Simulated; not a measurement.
**Single-point calculation of Mg31O32 (charge −2) (part 1 of 2)**

The run: single-point calculation of Mg31O32 (defect cell, 63 atoms in the cell, total charge −2). Method and program: DFT, HSE06, PAW, plane waves (unnamed code).

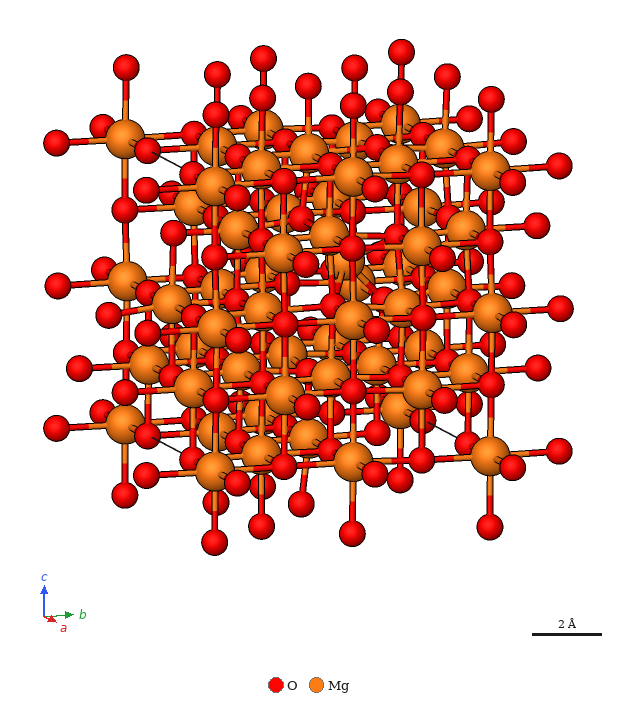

Figure 1. The input geometry (ball-and-stick view of the cell of the calculation, seen slightly off an axis; bonded neighbours outside the cell are drawn too). An atom can appear more than once, as a periodic image.

Summary

```json
{"quantity": "outcome", "value": "converged"}
{"quantity": "electrons treated", "value": "504"}
{"quantity": "free energy", "value": "−77869.0700 eV"}
{"quantity": "Fermi energy", "value": "10.333 eV"}
{"quantity": "largest force (length of the vector)", "value": "0.130 eV/Å"}
{"quantity": "hardware", "value": "1 × NVIDIA H100 80GB HBM3, 4 threads of AMD EPYC, 65 GiB of memory available, shared host"}
{"quantity": "wall time", "value": "34 s (CPU time 44 s)"}
{"quantity": "peak memory", "value": "2 GiB"}
```

The cell is charged and computed with a neutralising background, so its energy and pressure depend on the cell and aren't those of a real crystal. The k-point mesh is coarse for a cell of this size, so the results may not be converged.

Input file
```yaml
crystal:
  lattice:
    - [8.428808, 0.000000, 0.000000]
    - [0.000000, 8.428808, 0.000000]
    - [0.000000, 0.000000, 8.428808]
  atoms:
    - { symbol: O, position: [0.248200, 0.998042, 0.998097] }
    - { symbol: O, position: [0.246139, 0.002255, 0.498574] }
    - { symbol: O, position: [0.246158, 0.498516, 0.002192] }
    - { symbol: O, position: [0.244148, 0.505117, 0.505131] }
    - { symbol: O, position: [0.751131, 0.997669, 0.997727] }
    - { symbol: O, position: [0.753971, 0.002470, 0.498068] }
    - { symbol: O, position: [0.753997, 0.498002, 0.002544] }
    - { symbol: O, position: [0.748977, 0.509039, 0.509039] }
    - { symbol: O, position: [0.999695, 0.248005, 0.001490] }
    - { symbol: O, position: [0.998456, 0.252657, 0.500524] }
    - { symbol: O, position: [0.998458, 0.748978, 0.996898] }
    - { symbol: O, position: [0.000609, 0.753316, 0.496267] }
    - { symbol: O, position: [0.499981, 0.244807, 0.004636] }
    - { symbol: O, position: [0.500003, 0.238995, 0.499657] }
    - { symbol: O, position: [0.500108, 0.749831, 0.010576] }
    - { symbol: O, position: [0.498664, 0.775187, 0.474374] }
    - { symbol: O, position: [0.999686, 0.001461, 0.248063] }
    - { symbol: O, position: [0.998544, 0.996822, 0.748983] }
    - { symbol: O, position: [0.998483, 0.500484, 0.252650] }
    - { symbol: O, position: [0.000558, 0.496212, 0.753294] }
    - { symbol: O, position: [0.499979, 0.004597, 0.244846] }
    - { symbol: O, position: [0.500070, 0.010521, 0.749864] }
    - { symbol: O, position: [0.499986, 0.499596, 0.238919] }
    - { symbol: O, position: [0.498932, 0.474327, 0.775123] }
    - { symbol: O, position: [0.248222, 0.251406, 0.251394] }
    - { symbol: O, position: [0.246176, 0.247310, 0.750983] }
    - { symbol: O, position: [0.246124, 0.750961, 0.247241] }
    - { symbol: O, position: [0.244172, 0.744303, 0.744368] }
    - { symbol: O, position: [0.751111, 0.251832, 0.251838] }
    - { symbol: O, position: [0.754064, 0.246964, 0.751403] }
    - { symbol: O, position: [0.753972, 0.751395, 0.247062] }
    - { symbol: O, position: [0.748924, 0.740514, 0.740481] }
    - { symbol: Mg, position: [0.999882, 0.997745, 0.997760] }
    - { symbol: Mg, position: [0.001052, 0.004632, 0.499464] }
    - { symbol: Mg, position: [0.001028, 0.499404, 0.004651] }
    - { symbol: Mg, position: [0.999594, 0.501631, 0.501647] }
    - { symbol: Mg, position: [0.499437, 0.994110, 0.994127] }
    - { symbol: Mg, position: [0.499261, 0.003521, 0.501838] }
    - { symbol: Mg, position: [0.499288, 0.501834, 0.003468] }
    - { symbol: Mg, position: [0.252622, 0.248910, 0.000632] }
    - { symbol: Mg, position: [0.257954, 0.257849, 0.502009] }
    - { symbol: Mg, position: [0.257920, 0.747466, 0.991759] }
    - { symbol: Mg, position: [0.248470, 0.752640, 0.496913] }
    - { symbol: Mg, position: [0.746956, 0.247917, 0.001531] }
    - { symbol: Mg, position: [0.741478, 0.256922, 0.502136] }
    - { symbol: Mg, position: [0.741462, 0.747313, 0.992475] }
    - { symbol: Mg, position: [0.759437, 0.758894, 0.490633] }
    - { symbol: Mg, position: [0.252615, 0.000604, 0.248910] }
    - { symbol: Mg, position: [0.257881, 0.991659, 0.747572] }
    - { symbol: Mg, position: [0.258044, 0.502018, 0.257899] }
    - { symbol: Mg, position: [0.248436, 0.496935, 0.752623] }
    - { symbol: Mg, position: [0.747008, 0.001553, 0.247933] }
    - { symbol: Mg, position: [0.741424, 0.992526, 0.747403] }
    - { symbol: Mg, position: [0.741403, 0.502114, 0.257083] }
    - { symbol: Mg, position: [0.759281, 0.490497, 0.758926] }
    - { symbol: Mg, position: [0.999884, 0.251784, 0.251781] }
    - { symbol: Mg, position: [0.001042, 0.244914, 0.750102] }
    - { symbol: Mg, position: [0.001010, 0.750046, 0.244977] }
    - { symbol: Mg, position: [0.999568, 0.747820, 0.747888] }
    - { symbol: Mg, position: [0.499486, 0.255320, 0.255355] }
    - { symbol: Mg, position: [0.499186, 0.245985, 0.747692] }
    - { symbol: Mg, position: [0.499377, 0.747736, 0.246037] }
    - { symbol: Mg, position: [0.523667, 0.624863, 0.624838] }
  symmetry: { detect: false }
kpoints:
  mp_grid: { grid: [1, 1, 1], shift: [0.25, 0.25, 0.25] }
hamiltonian:
  xc: hse06
total_charge: -2
scf:
  occupations: { method: fermi_dirac, width: 0.01 }
output:
  forces: true
  eigenvalues: true
  populations: true
  charged_corrections: { epsilon: 9.8 }
  eigenstates: { kpoints: [[0.25, 0.25, 0.25]], e_range: [-6.0, 6.0], localisation: true }
```

Launched with:
```bash
dft run in.yaml --threads 4 --pin off --max-ram 61750MiB --runs-dir r --events-out ev --progress --plain --backend cuda --devices 0, --max-vram 37GiB
```

The program's output
```
Pseudopotentials: kind: paw
Functional definition: HSE06
  parameter a = 0.25
  parameter omega = 0.11/bohr
  exchange = pbe_x - a*pbe_x_sr(omega) + a*exact_x_sr(omega)
  correlation = pbe_c
Crystal: 63 atoms, lattice volume = 598.823 Å³
Basis set: ecut = 420 eV, 11753 PW (Γ), exchange–correlation on 120×120×120 points (8 copies of the dense FFT grid, shifted against one another)
Bands: 315, of which v1, the nominal top of the filled ones, is band 252 counted from 1 (251 counted from 0)
Symmetry: 1 space group operations
k-points: 1
Non-local potential: O, projectors of the file, l = 0: 2, l = 1: 2, l = 2: 1
Non-local potential: Mg, projectors of the file, l = 0: 3, l = 1: 2, l = 2: 1
PAW form: soft (Blöchl's): semilocal exchange-correlation on the pseudo side does not see the compensation charge
PAW frozen core: O, regenerated for the run's functional, and the local potential with it (the file was generated under x = pbe(κ = 0.804, μ = 0.2195149727645171), c = pbe(β = 0.06672455060314922))
PAW frozen core: Mg, regenerated for the run's functional, and the local potential with it (the file was generated under x = pbe(κ = 0.804, μ = 0.2195149727645171), c = pbe(β = 0.06672455060314922))
PAW one-centre angular grid: O, 110 points (default); XC on 96 Gauss nodes
PAW one-centre angular grid: Mg, 110 points (default); XC on 96 Gauss nodes
Initial density: superposition of atomic densities (neutral atoms scaled as one to the charged cell's electrons: chi_scale 0, normalization atom), corrected by the library's trained network
Initial wavefunctions: pseudopotential atomic-orbital guess
Functional: x = pbe(κ = 0.804, μ = 0.2195149727645171), c = pbe(β = 0.06672455060314922), warm-up for x = pbe(κ = 0.804, μ = 0.2195149727645171) + 0.25 (exact − pbe) at short range (hse, ω = 0.20786987370883472 Å⁻¹), c = pbe(β = 0.06672455060314922); HSE06 as pw.x's `hse` composes it (authors' and Libxc's form: `xc: wpbeh`)
SCF iter   1: F=—  HF=-77862.675007 eV  |F-HF|=—  |Δ(HF+E_count)|=         —  Δρ=1.16e-2  dr2=4.72e-1  ethr=1.77e-3  ⟨swp⟩=18.0  Hψ=1475  notcnv=0
preconditioner: auto → none  [insulator: Δε(μ)=5.491 eV  Ē_g=15.854 eV  σ=0.010 eV  W_gap=1.00  n_scr=178 (ndim 8)  ℏωp=24.3 eV  f_vac=0.006  D(μ)=0.00/eV (n_scr^D=0)]
SCF iter   2: F=—  HF=-77862.479445 eV  |F-HF|=—  |Δ(HF+E_count)|=   1.96e-1  Δρ=3.87e-3  dr2=5.97e-2  ethr=9.36e-5  ⟨swp⟩=17.0  Hψ=873  notcnv=0
iter 3 solved again at ethr=2.54e-7 eV; its pass at ethr=1.18e-5 eV (dr2=1.28e-3 eV) is discarded
SCF iter   3: F=-77862.463178 eV  HF=-77862.463105 eV  |F-HF|=7.32e-5  |Δ(HF+E_count)|=   1.63e-2  Δρ=5.19e-4  dr2=1.21e-3  ethr=2.54e-7  ⟨swp⟩=7.0  Hψ=1628  notcnv=0  defer=10
SCF 1 stopped early in 3 iterations: F = -77862.463178 eV  dr2 = 1.21e-3
  greatest PAW one-centre occupation: 1.000 electrons in one spin orbital (limit 2), on the Mg atom at site 62 (counted from 0), in its partial waves of l = 1
Initial density: handed on by an earlier stage of this run
Initial wavefunctions: those handed on with the density
Functional: x = pbe(κ = 0.804, μ = 0.2195149727645171) + 0.25 (exact − pbe) at short range (hse, ω = 0.20786987370883472 Å⁻¹), c = pbe(β = 0.06672455060314922); HSE06 as pw.x's `hse` composes it (authors' and Libxc's form: `xc: wpbeh`)
Exchange kernel: α = 0.2500, screened, ω = 0.2079 Å⁻¹, Wigner–Seitz truncation, v(0) = 811.1727 eV·Å³, q-mesh 1×1×1, nearest image of the exchange supercell L = 8.43 Å, pair-density grid 45×45×45, without the augmentation charges, whose exchange is taken in its separable form (sized by the pseudopotential files, 60×60×60 at the most)
Frozen-core exchange: fock
SCF iter   1: F=—  HF=-77869.048992 eV  |F-HF|=—  |Δ(HF+E_count)|=         —  Δρ=7.55e-3  dr2=1.80e-1  ethr=2.40e-6  ⟨swp⟩=7.0  Hψ=1363  notcnv=0
preconditioner: auto → none  [insulator: Δε(μ)=7.187 eV  Ē_g=18.267 eV  σ=0.010 eV  W_gap=1.00  n_scr=178 (ndim 8)  ℏωp=24.3 eV  f_vac=0.005  D(μ)=0.00/eV (n_scr^D=0)]
SCF iter   2: F=—  HF=-77868.973781 eV  |F-HF|=—  |Δ(HF+E_count)|=   7.52e-2  Δρ=3.70e-3  dr2=4.58e-2  ethr=2.40e-6  ⟨swp⟩=4.0  Hψ=989  notcnv=0
SCF iter   3: F=—  HF=-77868.962304 eV  |F-HF|=—  |Δ(HF+E_count)|=   1.15e-2  Δρ=1.31e-3  dr2=2.24e-2  ethr=2.40e-6  ⟨swp⟩=5.0  Hψ=913  notcnv=0
SCF iter   4: F=—  HF=-77869.071601 eV  |F-HF|=—  |Δ(HF+E_count)|=   1.09e-1  Δρ=8.25e-4  dr2=4.18e-3  ethr=2.19e-6  ⟨swp⟩=6.0  Hψ=1031  notcnv=0
SCF iter   5: F=—  HF=-77869.070531 eV  |F-HF|=—  |Δ(HF+E_count)|=   1.07e-3  Δρ=1.55e-4  dr2=1.66e-4  ethr=7.76e-7  ⟨swp⟩=4.0  Hψ=696  notcnv=0
SCF iter   6: F=—  HF=-77869.071702 eV  |F-HF|=—  |Δ(HF+E_count)|=   1.17e-3  Δρ=2.14e-4  dr2=1.69e-4  ethr=1.63e-8  ⟨swp⟩=6.0  Hψ=1050  notcnv=0
SCF iter   7: F=-77869.071666 eV  HF=-77869.071666 eV  |F-HF|=3.48e-7  |Δ(HF+E_count)|=   3.56e-5  Δρ=2.37e-5  dr2=3.28e-6  ethr=1.63e-8  ⟨swp⟩=4.0  Hψ=683  notcnv=0
SCF 2 stopped early in 7 iterations: F = -77869.071666 eV  dr2 = 3.28e-6
  Residual-converged pass: ⟨swp⟩=4.0  Hψ=824  notcnv=0  max |occ|·‖R‖ = 6.5e-6 eV (tolerance 6.7e-6 eV)  dr2=3.27e-6  dr2_onsite=3.31e-7  max |Δocc| = 0.0e0
hybrid outer 1: dexx = +1.131e-1 eV, tail = 5.43e-4 eV
SCF iter   1: F=—  HF=-77869.069965 eV  |F-HF|=—  |Δ(HF+E_count)|=         —  Δρ=4.21e-5  dr2=6.96e-6  ethr=5.39e-7  ⟨swp⟩=10.0  Hψ=778  notcnv=0
preconditioner: auto → none  [insulator: Δε(μ)=7.184 eV  Ē_g=18.260 eV  σ=0.010 eV  W_gap=1.00  n_scr=178 (ndim 8)  ℏωp=24.3 eV  f_vac=0.006  D(μ)=0.00/eV (n_scr^D=0)]
SCF iter   2: F=—  HF=-77869.069969 eV  |F-HF|=—  |Δ(HF+E_count)|=   3.94e-6  Δρ=1.78e-5  dr2=8.22e-7  ethr=1.32e-9  ⟨swp⟩=4.0  Hψ=1009  notcnv=0
SCF iter   3: F=—  HF=-77869.069969 eV  |F-HF|=—  |Δ(HF+E_count)|=   2.12e-7  Δρ=6.91e-6  dr2=2.71e-7  ethr=1.04e-10  ⟨swp⟩=4.0  Hψ=750  notcnv=0
SCF iter   4: F=—  HF=-77869.069971 eV  |F-HF|=—  |Δ(HF+E_count)|=   1.61e-6  Δρ=4.56e-6  dr2=7.75e-8  ethr=2.00e-11  ⟨swp⟩=9.0  Hψ=1185  notcnv=0  defer=3
SCF iter   5: F=-77869.069971 eV  HF=-77869.069971 eV  |F-HF|=8.59e-9  |Δ(HF+E_count)|=   3.71e-8  Δρ=1.52e-6  dr2=9.50e-9  ethr=1.45e-11  ⟨swp⟩=3.0  Hψ=792  notcnv=0
SCF 3 converged in 5 iterations: F = -77869.069971 eV  dr2 = 9.50e-9
  Residual-converged pass: ⟨swp⟩=2.0  Hψ=443  notcnv=0  max |occ|·‖R‖ = 1.5e-6 eV (tolerance 2.5e-6 eV)  dr2=9.56e-9  dr2_onsite=2.29e-9  max |Δocc| = 0.0e0
```

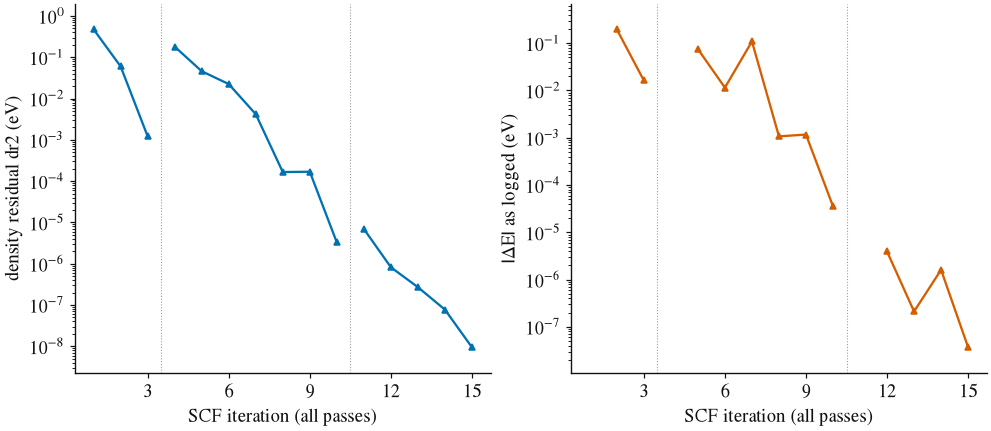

Figure 2. Convergence of the self-consistent field: density residual dr2 and size of the energy change against the SCF iteration. The run starts with a semilocal functional; after that each stretch between dotted lines is one SCF of the hybrid functional between two exact rebuilds of the exchange operator by the outer loop. Early passes are stopped at a loose threshold. The passes take 3, 7 and 5 iterations.
